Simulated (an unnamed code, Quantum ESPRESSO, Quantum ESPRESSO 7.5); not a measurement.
# Evanescent states of BN, zinc blende type, lattice constant set to 3.63 Å

Aim: how fast states decay in the gap of BN, zinc blende type, lattice constant set to 3.63 Å.

Main program and level: Quantum ESPRESSO 7.5; plane-wave DFT, PBE, GBRV ultrasoft pseudopotentials (cross-check by the unnamed code with PAW datasets).

**1. The structure**

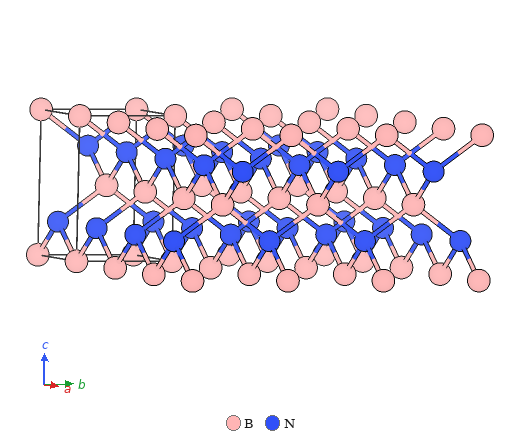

The starting structure, seen from the side, with the c axis up (boron pink, nitrogen blue). 4×3×1 cells are drawn. Some periodic images of atoms are drawn too.

**2. Self-consistent run**

pwcond needs a cell whose third axis lies along the current and stands perpendicular to the other two.

scf.in

```
&control
  prefix = 'scf'
  outdir = './out'
  pseudo_dir = './pseudo'
  calculation = 'scf'
  tprnfor = .true.
/
&system
  ibrav = 0
  nat = 4
  ntyp = 2
  ecutwfc = 40
  ecutrho = 200
  occupations = 'fixed'
  nbnd = 12
/
&electrons
  conv_thr = 1e-09
  mixing_beta = 0.6
  electron_maxstep = 120
/
ATOMIC_SPECIES
  B   10.8100  b_pbe_v1.4.uspp.F.UPF
  N   14.0070  n_pbe_v1.2.uspp.F.UPF
CELL_PARAMETERS angstrom
  2.56679761570717 0.00000000000000 0.00000000000000
  0.00000000000000 2.56679761570717 0.00000000000000
  0.00000000000000 0.00000000000000 3.63000000000000
ATOMIC_POSITIONS crystal
  B   0.000000000000 0.000000000000 0.000000000000
  N   0.500000000000 0.000000000000 0.250000000000
  B   0.500000000000 0.500000000000 0.500000000000
  N   0.000000000000 0.500000000000 0.750000000000
K_POINTS automatic
  8 8 6 0 0 0
```

Launch:

```
$ OMP_NUM_THREADS=1 mpirun -n 2 pw.x -nk 2 -in scf.in > scf.out
```

Log:

```text
Program PWSCF v.7.5 starts
[citation notice left out]

     Parallel version (MPI & OpenMP), running on       2 processor cores
     Number of MPI processes:                 2
     Threads/MPI process:                     1

     MPI processes distributed on     1 nodes
[...]
Current dimensions of program PWSCF are:
     Max number of different atomic species (ntypx) = 10
     Max number of k-points (npk) =  40000
     Max angular momentum in pseudopotentials (lmaxx) =  4
     Found identity + ( -0.5000 -0.5000 -0.5000) symmetry
     This is a supercell, fractional translations are disabled
     Message from routine setup:
     using ibrav=0 with symmetry is DISCOURAGED, use correct ibrav instead

     K-points division:     npool     =       2
     Subspace diagonalization in iterative solution of the eigenvalue problem:
     a serial algorithm will be used

     G-vector sticks info
     --------------------
     sticks:   dense  smooth     PW     G-vecs:    dense   smooth      PW
     Sum         373     293    101                 7731     5511    1061

     Using Slab Decomposition

     bravais-lattice index     =            0
     lattice parameter (alat)  =       4.8505  a.u.
     unit-cell volume          =     161.3937 (a.u.)^3
     number of atoms/cell      =            4
     number of atomic types    =            2
     number of electrons       =        16.00
     number of Kohn-Sham states=           12
     kinetic-energy cutoff     =      40.0000  Ry
     charge density cutoff     =     200.0000  Ry
     scf convergence threshold =      1.0E-09
     mixing beta               =       0.6000
     number of iterations used =            8  plain     mixing
     Exchange-correlation= SLA  PW   PBE  PBE
                           (   1   4   3   4   0   0   0)

     celldm(1)=   4.850545  celldm(2)=   0.000000  celldm(3)=   0.000000
     celldm(4)=   0.000000  celldm(5)=   0.000000  celldm(6)=   0.000000

     crystal axes: (cart. coord. in units of alat)
               a(1) = (   1.000000   0.000000   0.000000 )
               a(2) = (   0.000000   1.000000   0.000000 )
               a(3) = (   0.000000   0.000000   1.414214 )

     reciprocal axes: (cart. coord. in units 2 pi/alat)
               b(1) = (  1.000000  0.000000  0.000000 )
               b(2) = (  0.000000  1.000000  0.000000 )
               b(3) = (  0.000000  0.000000  0.707107 )

     PseudoPot. # 1 for B  read from file:
     ./pseudo/b_pbe_v1.4.uspp.F.UPF
     Pseudo is Ultrasoft + core correction, Zval =  3.0
     Generated by new atomic code, or converted to UPF format
     Using radial grid of  781 points,  4 beta functions with:
                l(1) =   0
                l(2) =   0
                l(3) =   1
                l(4) =   1
     Q(r) pseudized with  8 coefficients,  rinner =    1.100   1.100   1.100

     PseudoPot. # 2 for N  read from file:
     ./pseudo/n_pbe_v1.2.uspp.F.UPF
     Pseudo is Ultrasoft + core correction, Zval =  5.0
     Generated by new atomic code, or converted to UPF format
     Using radial grid of  729 points,  4 beta functions with:
                l(1) =   0
                l(2) =   0
                l(3) =   1
                l(4) =   1
     Q(r) pseudized with  8 coefficients,  rinner =    0.900   0.900   0.900

     atomic species   valence    mass     pseudopotential
     B                 3.00    10.81000     B ( 1.00)
     N                 5.00    14.00700     N ( 1.00)

      8 Sym. Ops. (no inversion) found

   Cartesian axes

     site n.     atom                  positions (alat units)
         1        B      tau(   1) = (   0.0000000   0.0000000   0.0000000  )
         2        N      tau(   2) = (   0.5000000   0.0000000   0.3535534  )
         3        B      tau(   3) = (   0.5000000   0.5000000   0.7071068  )
         4        N      tau(   4) = (   0.0000000   0.5000000   1.0606602  )

     number of k points=    60
                       cart. coord. in units 2pi/alat
        k(    1) = (   0.0000000   0.0000000   0.0000000), wk =   0.0052083
        k(    2) = (   0.0000000   0.0000000   0.1178511), wk =   0.0104167
        k(    3) = (   0.0000000   0.0000000   0.2357023), wk =   0.0104167
        k(    4) = (   0.0000000   0.0000000  -0.3535534), wk =   0.0052083
        k(    5) = (   0.0000000   0.1250000   0.0000000), wk =   0.0208333
        k(    6) = (   0.0000000   0.1250000   0.1178511), wk =   0.0416667
        k(    7) = (   0.0000000   0.1250000   0.2357023), wk =   0.0416667
        k(    8) = (   0.0000000   0.1250000  -0.3535534), wk =   0.0208333
        k(    9) = (   0.0000000   0.2500000   0.0000000), wk =   0.0208333
        k(   10) = (   0.0000000   0.2500000   0.1178511), wk =   0.0416667
[...]
k(   60) = (  -0.5000000  -0.5000000  -0.3535534), wk =   0.0052083

     Dense  grid:     7731 G-vectors     FFT dimensions: (  24,  24,  32)

     Smooth grid:     5511 G-vectors     FFT dimensions: (  20,  20,  27)

     Estimated max dynamical RAM per process >      12.43 MB

     Estimated total dynamical RAM >      22.97 MB

     Initial potential from superposition of free atoms

     starting charge      15.9994, renormalised to      16.0000
     Starting wfcs are   16 randomized atomic wfcs

     total cpu time spent up to now is        0.3 secs

     per-process dynamical memory:    13.8 Mb

     Self-consistent Calculation

     iteration #  1     ecut=    40.00 Ry     beta= 0.60
     Davidson diagonalization with overlap
     ethr =  1.00E-02,  avg # of iterations =  2.7

     total cpu time spent up to now is        0.5 secs

     total energy              =     -53.30718373 Ry
     estimated scf accuracy    <       0.43435141 Ry

     iteration #  2     ecut=    40.00 Ry     beta= 0.60
[...]
total energy              =     -53.40954319 Ry
     estimated scf accuracy    <       0.07859188 Ry

     iteration #  3     ecut=    40.00 Ry     beta= 0.60
[...]
total energy              =     -53.41973609 Ry
     estimated scf accuracy    <       0.00413779 Ry

     iteration #  4     ecut=    40.00 Ry     beta= 0.60
[...]
total energy              =     -53.42014648 Ry
     estimated scf accuracy    <       0.00087697 Ry

     iteration #  5     ecut=    40.00 Ry     beta= 0.60
[...]
total energy              =     -53.42037838 Ry
     estimated scf accuracy    <       0.00045210 Ry

     iteration #  6     ecut=    40.00 Ry     beta= 0.60
[...]
total energy              =     -53.42045581 Ry
     estimated scf accuracy    <       0.00000055 Ry

     iteration #  7     ecut=    40.00 Ry     beta= 0.60
[...]
total energy              =     -53.42045766 Ry
     estimated scf accuracy    <       0.00000133 Ry

     iteration #  8     ecut=    40.00 Ry     beta= 0.60
[...]
total energy              =     -53.42045782 Ry
     estimated scf accuracy    <       0.00000004 Ry

     iteration #  9     ecut=    40.00 Ry     beta= 0.60
[...]
End of self-consistent calculation

          k = 0.0000 0.0000 0.0000 (   673 PWs)   bands (ev):

    -9.1116  -3.6029   2.1319   6.1181   6.1181  10.9647  10.9647  10.9648
    15.4260  19.7287  19.7288  19.7291

          k = 0.0000 0.0000 0.1179 (   670 PWs)   bands (ev):

    -8.8889  -4.3566   3.0491   6.3378   6.3378  10.3726  10.4242  10.4242
    15.7628  19.3844  20.4550  20.4551

          k = 0.0000 0.0000 0.2357 (   678 PWs)   bands (ev):

    -8.2301  -5.7969   4.9471   6.9809   6.9809   8.9049   9.2379   9.2379
    16.6467  18.6709  21.2003  22.1853

          k = 0.0000 0.0000-0.3536 (   686 PWs)   bands (ev):

    -7.1702  -7.1702   7.0066   7.0066   7.9910   7.9910   7.9910   7.9910
    17.7234  17.7234  22.4117  22.4117

          k = 0.0000 0.1250 0.0000 (   680 PWs)   bands (ev):

    -8.8612  -3.5320   2.3420   5.0693   6.3295   9.8456  10.3390  10.8695
    16.3687  19.9363  19.9366  20.4089

          k = 0.0000 0.1250 0.1179 (   679 PWs)   bands (ev):

    -8.6406  -4.2283   3.0240   5.4839   6.5420   8.7406  10.3886  10.5829
    16.6808  20.0539  20.3663  20.5520

[...]
highest occupied, lowest unoccupied level (ev):    10.9648   15.4259

!    total energy              =     -53.42045783 Ry
     estimated scf accuracy    <          3.6E-10 Ry

     The total energy is the sum of the following terms:
     one-electron contribution =       8.85031059 Ry
     hartree contribution      =       7.26333439 Ry
     xc contribution           =     -17.07022343 Ry
     ewald contribution        =     -52.46387938 Ry

     convergence has been achieved in   9 iterations

     Forces acting on atoms (cartesian axes, Ry/au):

     atom    1 type  1   force =     0.00000000    0.00000000    0.00000000
     atom    2 type  2   force =     0.00000000    0.00000000    0.00000004
     atom    3 type  1   force =     0.00000000    0.00000000    0.00000000
     atom    4 type  2   force =     0.00000000    0.00000000   -0.00000004

     Total force =     0.000000     Total SCF correction =     0.000001
     SCF correction compared to forces is large: reduce conv_thr to get better values

[...]
=------------------------------------------------------------------------------=
   JOB DONE.
=------------------------------------------------------------------------------=
```

It took 2.9 s on 2 MPI ranks of Arm Neoverse V2, shared host; peak memory 0.11 GiB.

Numbers from this step:

* free energy: -726.8224 eV
* valence top, on the run's zero: 10.96 eV
* conduction bottom, on the run's zero: 15.43 eV
* gap by band count: 4.461 eV

The run needed 9 iterations to bring the estimated error under 1e-09 Ry.

(Continued in part 2 of 3.)

[Logs are printed without paths, hosts, clocks, repeated set-up lines and the standing remarks that a program may print on its own settings, such as how far it seeks lower states.]

[Hosts, paths, dates, database ids (printed as entryN), source tags and the programs' standing remarks are cut or masked in the printed files.]

[Maps of the electrostatic potential energy from the unnamed code leave out the sawtooth potential of an applied field or a dipole correction, so their vacuum need not be flat; planar profiles and work functions include it.]
